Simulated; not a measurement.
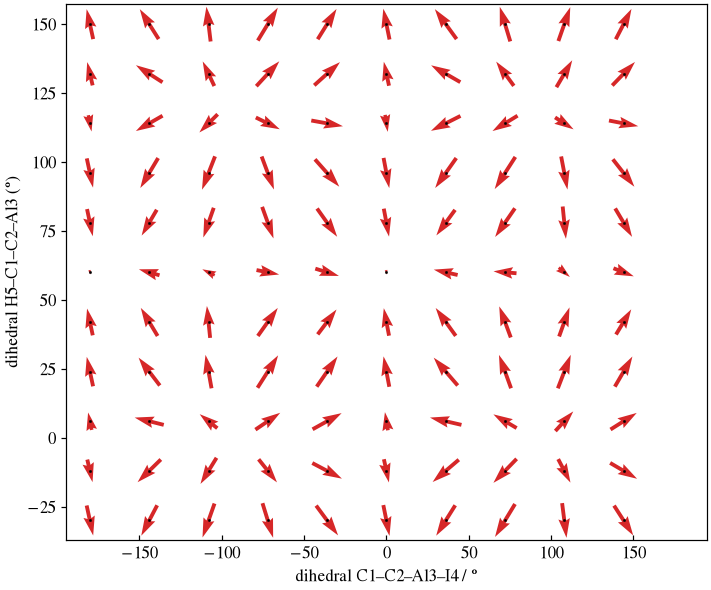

C2H6AlI, SMILES C[CH2][AlH][I]. 
- Coordinates scanned: (1) dihedral C1–C2–Al3–I4; (2) dihedral H5–C1–C2–Al3.
- Nothing is relaxed (all other coordinates rigid).
- The grid has 10 × 11 points.
- The calculation used RKS PBE0-D4/def2-TZVP.

The picture shows dots at the grid points, arrows along the force (downhill), their lengths compressed.

The arrows alone are given. Where are the wells?

Answer. The arrows converge at dihedral C1–C2–Al3–I4 = 0°, dihedral H5–C1–C2–Al3 = 60°; dihedral C1–C2–Al3–I4 = −180°, dihedral H5–C1–C2–Al3 = 60° (23 meV up) (read from the interpolated surface).

The energy map of the same scan:

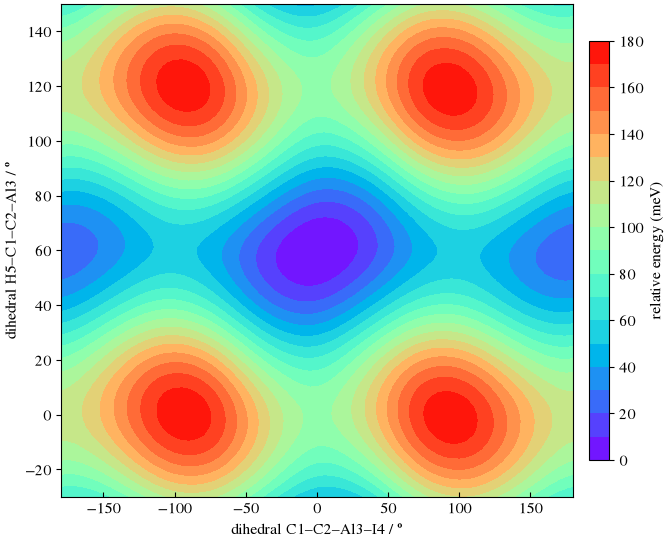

Energies are in meV, from the lowest grid point; between grid points the surface is interpolated.

Time and hardware: the run behind this (10 atoms in its input) needed 24 min of wall time on one thread of Arm Neoverse V2. The host was shared, and the program was a development build.
